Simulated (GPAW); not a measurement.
**MgBr2 (2H monolayer): G0W0 on several meshes in GPAW**

How does the mesh move the gap of MgBr2 (2H monolayer)?

Main program and level: GPAW 26.7.0; PBE and many-body steps on it, plane waves.

## Step 1: The structure

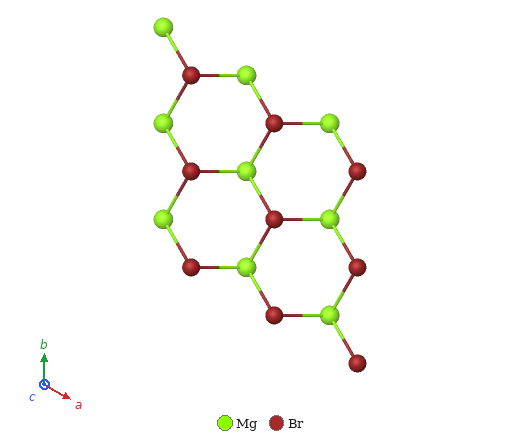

The cell as given, from above (magnesium green, bromine red). 3×3×1 cells are drawn.

The cell holds 3 atoms: 1 Mg and 2 Br. Cell: a = 3.776 Å, b = 3.776 Å, c = 14.300 Å, α = 90.0°, β = 90.0°, γ = 120.0°. Vacuum lies along c.

As a file:

```xyz
3
Lattice="3.7760 0.0000 0.0000 -1.8880 3.2701 0.0000 0.0000 0.0000 14.3000" Properties=species:S:1:pos:R:3
Mg    0.0000    2.1801    7.1500
Br    1.8880    1.0900    8.8224
Br    1.8880    1.0900    5.4776
```

The structure was relaxed with PBE. The runs that relaxed it are not among those shown.

## Step 2: Empty states on the mesh, 9×9×1 mesh, 296 bands

This step: GPAW 26.7.0; DFT, PBE, plane waves, PAW.

The sums over transitions need many empty states on a uniform mesh; this step solves for them.

Contents of run.py:

```python
import json
import numpy as np
from gpaw.mpi import world
from gpaw import GPAW

calc = GPAW('gs.gpw').fixed_density(kpts={'size': (9, 9, 1), 'gamma': True},
    parallel={'domain': 1, 'band': 1},
    txt='nscf.txt')
calc.diagonalize_full_hamiltonian(nbands=296)
calc.write('full.gpw', mode='all')
res = {}
kpts = calc.get_ibz_k_points()
res['kpts'] = kpts
res['eigenvalues'] = [calc.get_eigenvalues(kpt=k) for k in range(len(kpts))]
res['n_electrons'] = calc.get_number_of_electrons()

if world.rank == 0:
    with open('result.json', 'w') as f:
        json.dump(res, f, default=lambda x: x.tolist())
```

Run with:

```bash
$ mpirun -n 8 gpaw python run.py
```

Numbers of over 12 decimals in the logs are rounded to 6 here.

What it wrote:

```text
Diagonalizing LCAO Hamiltonian
Converting LCAO to pw mode
convergence criteria:
- Maximum integral of absolute [eigenst]ate change: 4e-08 eV^2 / valence electron
maximum number of iterations: 100

SCF iterations
|iter     |     time |      energy | eigst |  dens |
|iter:   1|  |             | +0.86 |       |
|iter:   2|  |             | +0.19 |       |
|iter:   3|  |             | -0.63 |       |
[...]
|iter:  13|  |             | -7.10 |       |
|iter:  14|  |             | -7.38 |       |
|iter:  15|  |             | -7.43c|       |
SCF steps: 15
  __  _  _
 | _ |_)|_||  |
 |__||  | ||/\| - 26.7.0

Input parameters:
  mode=PW(ecut=450.000000),
  convergence={'density': 1e-06, 'bands': -3},
  gpts=array([20, 20, 70]),
  kpts=MonkhorstPack(size=(9, 9, 1), gamma=True),
  maxiter=100,
  nbands=19,
  occupations=Occupations(name='fermi-dirac', width=0.001, fixmagmom=False),
  parallel={'domain': 1, 'band': 1},
  xc=XC(name='PBE')
Matrix size: 3865x3865
# Writing to full.gpw (mode='all')
  [... matrices ...]

timing:  # [seconds]
  Total: 98.823  # ━━━━━━━━━━━━━━━━━━━━━━━━━━━━━━━━━━━━━━━━━━━━━━━━━━━━━━━━━━
```

Run time: 1.7 min. Hardware: 8 MPI ranks of Arm Neoverse V2, shared host; peak memory 8.6 GiB; 14 min of CPU time.

Numbers from this step:

```
gap                                                           : 3.759 eV
k of the valence top                                          : 0, 0, 0
k of the conduction bottom                                    : 0, 0, 0
least direct gap                                              : 3.759 eV
k points computed                                             : 12
lowest point of the top converged band, above the valence top : 80.4178 eV
```

On this mesh the gap is 3.759 eV.

## Step 3: 9×9×1

G0W0 replaces the xc potential by the self-energy, built once from these orbitals. Only a window of levels is corrected, while the sums run over the empty bands that the input names.

This step: G0W0 on PBE, plane waves, PAW.

Contents of run.py:

```python
import json
import numpy as np
from gpaw.mpi import world
from gpaw.response.g0w0 import G0W0

gw = G0W0('full.gpw',
    filename='gw',
    kpts=[0],
    bands=(10, 14),
    ecut=48,
    nbands=133,
    truncation='2D',
    integrate_gamma='sphere',
    q0_correction=True,
    frequencies={'type': 'nonlinear', 'domega0': 0.15, 'omega2': 15.0},
    eta=0.1,
    nblocksmax=True)
gw.calculate()
res = {mode: {k: v for k, v in r.items() if k != 'sigma_eskwn'}
       for mode, r in gw.all_results.items()}

if world.rank == 0:
    with open('result.json', 'w') as f:
        json.dump(res, f, default=lambda x: x.tolist())
```

Run with:

```bash
$ mpirun -n 8 gpaw python run.py
```

What it wrote:

```text
Using integrator: PointIntegrator
NonLinearFrequencyDescriptor(from 0.000 to 124.434 eV, 188 points)
Nonperiodic BCs:  [False False  True]
Using integrator: PointIntegrator
NonLinearFrequencyDescriptor(from 0.000 to 124.434 eV, 188 points)
Nonperiodic BCs:  [False False  True]
Applying analytical 2D correction to W:
    Evaluating Gamma point contribution to W on a 17x17x1 grid
  ___  _ _ _
 |   || | | |
 | | || | | |
 |__ ||_____|
 |___|

BZ k-points: Symmetries present (total): 12

  [... matrices ...]
81 k-points: 9 x 9 x 1 Monkhorst-Pack grid
12 k-points in the irreducible part of the Brillouin zone
       k-points in crystal coordinates                weights
   0:     0.00000000    0.00000000    0.00000000          1/81
   1:     0.11111111    0.00000000    0.00000000          6/81
   2:     0.22222222   -0.11111111    0.00000000          6/81
   3:     0.22222222    0.00000000    0.00000000          6/81
   4:     0.33333333   -0.11111111    0.00000000         12/81
   5:     0.33333333    0.00000000    0.00000000          6/81
   6:     0.33333333    0.33333333    0.00000000          2/81
   7:     0.44444444   -0.22222222    0.00000000          6/81
   8:     0.44444444   -0.11111111    0.00000000         12/81
   9:     0.44444444    0.00000000    0.00000000          6/81
          ...
  11:     0.44444444    0.44444444    0.00000000          6/81

Distributing spins, k-points and bands (1 x 1 x 4) over 1 process
Number of blocks: 8

Quasi particle states:
k-points (IBZ indices): [0]
Band range: (10, 14)
  [... matrices ...]
Computational parameters:
Plane wave cut-off: 48 eV
Number of bands: 133
Coulomb cutoff: 2D
Broadening: 0.1 eV

fxc modes: GW
Kernel: RPA
Using full-frequency real axis integration
Summing all q:

Calculating screened Coulomb potential
2D Coulomb truncation
NonLinearFrequencyDescriptor(from 0.000 to 124.434 eV, 188 points)
Removing empty qpoint cache files...

Calculating chi0 body with:
    Ground state adapter containing:
    Number of spins: 1
    Number of kpoints: 81
    Number of irreducible kpoints: 12
    Number of completely occupied states: 12
    Number of partially occupied states: 12
    Occupied states memory: 5.126953125 M / cpu

    Linear response parametrization:
    q_c: [0.0, 0.0, 0.0]
    Number of frequency points: 188
    Planewave cutoff: 48.0
    Number of bands: 133
    Number of planewaves: 125
    Broadening (eta): 0.1
    comm.size: 8
    kncomm.size: 1
    blockcomm.size: 8

    Memory estimate of potentially large arrays:
        chi0_wGG: 5.602837 M / cpu
Integrating chi0 body.

Symmetries of q_c:
    Direct symmetries (Uq -> q): 12
    Indirect symmetries (TUq -> q): 12
In total 24 allowed symmetries.

  [... matrices ...]
12 groups of equivalent kpoints. 85.185185% reduction.

Integral kind: spectral function
Integrating chi0 head and wings.

Symmetries of q_c:
    Direct symmetries (Uq -> q): 12
    Indirect symmetries (TUq -> q): 12
In total 24 allowed symmetries.

  [... matrices ...]
12 groups of equivalent kpoints. 85.185185% reduction.

Integral kind: spectral function wings

Calculating chi0 body with:
    Ground state adapter containing:
    Number of spins: 1
    Number of kpoints: 81
    Number of irreducible kpoints: 12
    Number of completely occupied states: 12
    Number of partially occupied states: 12
    Occupied states memory: 5.126953125 M / cpu

[... the further q-points ...]

Results:
f:      Occupation numbers
eps:     KS-eigenvalues [eV]
vxc:     KS vxc [eV]
exx:     Exact exchange [eV]
sigma:   Self-energies [eV]
dsigma:  Self-energy derivatives
Z:       Renormalization factors
qp:      QP-energies [eV]

k-point 0 (0): (0.000, 0.000, 0.000)                GW
band       f     eps     vxc     exx   sigma  dsigma       Z      qp
                                                                   GW
  10   1.000  -3.257 -16.607 -20.027   1.851  -0.227   0.815  -4.535
  11   1.000  -3.257 -16.607 -20.027   1.851  -0.227   0.815  -4.535
  12   0.000   0.503 -10.807  -6.963  -2.432  -0.183   0.845   1.696
  13   0.000   2.854  -8.362  -4.617  -2.500  -0.170   0.855   3.919
```

The job ended after 82 s (8 MPI ranks; peak memory 2.5 GiB; 11 min of CPU time).

This step gave:

| Item | Value |
| --- | --- |
| G0W0 gap on the points computed | 6.231 eV |
| least direct G0W0 gap on the computed points | 6.231 eV |
| Z at the valence top | 0.8148 |
| Z at the conduction bottom | 0.8451 |
| starting gap on the mesh | 3.759 eV |
| k of the valence top | 0, 0, 0 |
| k of the conduction bottom | 0, 0, 0 |

The gap on the mesh goes from 3.76 eV to 6.23 eV, a correction of +2.47 eV.

## Step 4: Empty states on the mesh, 6×6×1 mesh, 143 bands

This step: DFT, PBE, plane waves, PAW.

Contents of run.py:

```python
import json
import numpy as np
from gpaw.mpi import world
from gpaw import GPAW

calc = GPAW('gs.gpw').fixed_density(kpts={'size': (6, 6, 1), 'gamma': True},
    nbands=166,
    convergence={'bands': 143},
    txt='nscf.txt')
calc.write('full.gpw', mode='all')
res = {}
kpts = calc.get_ibz_k_points()
res['kpts'] = kpts
res['eigenvalues'] = [calc.get_eigenvalues(kpt=k) for k in range(len(kpts))]
res['n_electrons'] = calc.get_number_of_electrons()

if world.rank == 0:
    with open('result.json', 'w') as f:
        json.dump(res, f, default=lambda x: x.tolist())
```

Run with:

```bash
$ mpirun -n 8 gpaw python run.py
```

What it wrote:

```text
Diagonalizing LCAO Hamiltonian
Converting LCAO to pw mode
convergence criteria:
- Maximum integral of absolute [eigenst]ate change: 4e-08 eV^2 / valence electron
maximum number of iterations: 100

SCF iterations
|iter     |     time |      energy | eigst |  dens |
|iter:   1|  |             | +4.21 |       |
|iter:   2|  |             | +2.99 |       |
|iter:   3|  |             | +1.90 |       |
[...]
|iter:  13|  |             | -6.85 |       |
|iter:  14|  |             | -7.29 |       |
|iter:  15|  |             | -7.73c|       |
SCF steps: 15
  __  _  _
 | _ |_)|_||  |
 |__||  | ||/\| - 26.7.0

Input parameters:
  mode=PW(ecut=450.000000),
  convergence={'bands': 143},
  gpts=array([20, 20, 70]),
  kpts=MonkhorstPack(size=(6, 6, 1), gamma=True),
  maxiter=100,
  nbands=166,
  occupations=Occupations(name='fermi-dirac', width=0.001, fixmagmom=False),
  parallel={},
  xc=XC(name='PBE')
# Writing to full.gpw (mode='all')
  [... matrices ...]

timing:  # [seconds]
  Total: 0.069  # ━━━━━━━━━━━━━━━━━━━━━━━━━━━━━━━━━━━━━━━━━━━━━━━━━━━━━━━━━━━
```

It took 19 s on 8 MPI ranks; peak memory 1.5 GiB.

Numbers from this step:

| Property | Result |
| --- | --- |
| gap | 3.759 eV |
| k of the valence top | 0, 0, 0 |
| k of the conduction bottom | 0, 0, 0 |
| least direct gap | 3.759 eV |
| k points computed | 7 |
| lowest point of the top converged band, above the valence top | 48.33 eV |

On this mesh the gap is 3.759 eV.

## Step 5: 6×6×1

This step: G0W0 on PBE, plane waves, PAW.

Contents of run.py:

```python
import json
import numpy as np
from gpaw.mpi import world
from gpaw.response.g0w0 import G0W0

gw = G0W0('full.gpw',
    filename='gw',
    kpts=[0],
    bands=(10, 14),
    ecut=48,
    nbands=133,
    truncation='2D',
    integrate_gamma='sphere',
    q0_correction=True,
    frequencies={'type': 'nonlinear', 'domega0': 0.15, 'omega2': 15.0},
    eta=0.1,
    nblocksmax=True)
gw.calculate()
res = {mode: {k: v for k, v in r.items() if k != 'sigma_eskwn'}
       for mode, r in gw.all_results.items()}

if world.rank == 0:
    with open('result.json', 'w') as f:
        json.dump(res, f, default=lambda x: x.tolist())
```

Run with:

```bash
$ mpirun -n 8 gpaw python run.py
```

What it wrote:

```text
Using integrator: PointIntegrator
NonLinearFrequencyDescriptor(from 0.000 to 124.434 eV, 188 points)
Nonperiodic BCs:  [False False  True]
Using integrator: PointIntegrator
NonLinearFrequencyDescriptor(from 0.000 to 124.434 eV, 188 points)
Nonperiodic BCs:  [False False  True]
Applying analytical 2D correction to W:
    Evaluating Gamma point contribution to W on a 23x23x1 grid
  ___  _ _ _
 |   || | | |
 | | || | | |
 |__ ||_____|
 |___|

BZ k-points: Symmetries present (total): 12

  [... matrices ...]
36 k-points: 6 x 6 x 1 Monkhorst-Pack grid + [1/12,1/12,0.000000]
7 k-points in the irreducible part of the Brillouin zone
       k-points in crystal coordinates                weights
   0:     0.00000000    0.00000000    0.00000000          1/36
   1:     0.16666667    0.00000000    0.00000000          6/36
   2:     0.33333333   -0.16666667    0.00000000          6/36
   3:     0.33333333    0.00000000    0.00000000          6/36
   4:     0.33333333    0.33333333    0.00000000          2/36
   5:     0.50000000    0.33333333    0.00000000         12/36
   6:     0.50000000    0.50000000    0.00000000          3/36

Distributing spins, k-points and bands (1 x 1 x 4) over 1 process
Number of blocks: 8

Quasi particle states:
k-points (IBZ indices): [0]
Band range: (10, 14)
  [... matrices ...]
Computational parameters:
Plane wave cut-off: 48 eV
Number of bands: 133
Coulomb cutoff: 2D
Broadening: 0.1 eV

fxc modes: GW
Kernel: RPA
Using full-frequency real axis integration
Summing all q:

Calculating screened Coulomb potential
2D Coulomb truncation
NonLinearFrequencyDescriptor(from 0.000 to 124.434 eV, 188 points)
Removing empty qpoint cache files...

Calculating chi0 body with:
    Ground state adapter containing:
    Number of spins: 1
    Number of kpoints: 36
    Number of irreducible kpoints: 7
    Number of completely occupied states: 12
    Number of partially occupied states: 12
    Occupied states memory: 5.126953125 M / cpu

    Linear response parametrization:
    q_c: [1.3877787807814457e-17, 1.3877787807814457e-17, 0.0]
    Number of frequency points: 188
    Planewave cutoff: 48.0
    Number of bands: 133
    Number of planewaves: 125
    Broadening (eta): 0.1
    comm.size: 8
    kncomm.size: 1
    blockcomm.size: 8

    Memory estimate of potentially large arrays:
        chi0_wGG: 5.602837 M / cpu
Integrating chi0 body.

Symmetries of q_c:
    Direct symmetries (Uq -> q): 12
    Indirect symmetries (TUq -> q): 12
In total 24 allowed symmetries.

  [... matrices ...]
7 groups of equivalent kpoints. 80.555556% reduction.

Integral kind: spectral function
Integrating chi0 head and wings.

Symmetries of q_c:
    Direct symmetries (Uq -> q): 12
    Indirect symmetries (TUq -> q): 12
In total 24 allowed symmetries.

  [... matrices ...]
7 groups of equivalent kpoints. 80.555556% reduction.

Integral kind: spectral function wings

Calculating chi0 body with:
    Ground state adapter containing:
    Number of spins: 1
    Number of kpoints: 36
    Number of irreducible kpoints: 7
    Number of completely occupied states: 12
    Number of partially occupied states: 12
[... the further q-points ...]

Results:
f:      Occupation numbers
eps:     KS-eigenvalues [eV]
vxc:     KS vxc [eV]
exx:     Exact exchange [eV]
sigma:   Self-energies [eV]
dsigma:  Self-energy derivatives
Z:       Renormalization factors
qp:      QP-energies [eV]

k-point 0 (0): (0.000, 0.000, 0.000)                GW
band       f     eps     vxc     exx   sigma  dsigma       Z      qp
                                                                   GW
  10   1.000  -3.257 -16.607 -20.031   1.860  -0.224   0.817  -4.535
  11   1.000  -3.257 -16.607 -20.031   1.860  -0.224   0.817  -4.535
  12   0.000   0.503 -10.807  -6.952  -2.451  -0.189   0.841   1.683
  13   0.000   2.854  -8.362  -4.612  -2.532  -0.173   0.853   3.893
```

The job ended after 23 s (8 MPI ranks; peak memory 2.4 GiB).

Numbers from this step:

| Item | Value |
| --- | --- |
| G0W0 gap on the points computed | 6.218 eV |
| least direct G0W0 gap on the computed points | 6.218 eV |
| Z at the valence top | 0.8170 |
| Z at the conduction bottom | 0.8407 |
| starting gap on the mesh | 3.759 eV |
| k of the valence top | 0, 0, 0 |
| k of the conduction bottom | 0, 0, 0 |

Against G0W0 in GPAW (9×9×1 mesh, 133 bands, screening to 48 eV, full frequency, Hilbert transform), the gap moves by −0.013 eV.

## Step 6: The runs together

Times are wall times on 8 MPI ranks of Arm Neoverse V2, shared host, good to a factor of about two.

```csv
run,mesh,bands,screening cutoff (eV),DFT gap (eV),gap on the mesh (eV),direct (eV),time
9×9×1,9×9×1,133,48,3.759,6.231,6.231,82 s
6×6×1,6×6×1,133,48,3.759,6.218,6.218,23 s
```

## Step 7: Outcome

* 9×9×1: 6.231 eV
* 6×6×1: 6.218 eV
* known limits: not at the basis limit; no spin-orbit coupling

6×6×1: −0.013 eV against 9×9×1. Bands and cutoff are finite, so the gap is not at the basis limit. The miss can reach some tenths of an eV and take either sign; the mesh is an error of its own. These stock PAW sets were not made for GW; the filled d or f shell of Br lies in the frozen core, which bears on start and correction. In the G0W0 runs levels were corrected at 1 k point alone, so a gap called «on the mesh» is the least over those, and an edge elsewhere would be missed. The many-body steps are scalar-relativistic: spin-orbit coupling is not in them.

[Paths, hosts, dates, memory and timing lines, banners, echoed tables and standing remarks are left out of the program output.]

[Logs are printed without paths, hosts, clocks, repeated set-up lines and the standing remarks that a program may print on its own settings, such as how far it seeks lower states.]

[Runs of the session that timed out or met a known fault of the program may be left out.]

[Hosts, paths, dates, database ids (printed as entryN), source tags and the programs' standing remarks are cut or masked in the printed files.]
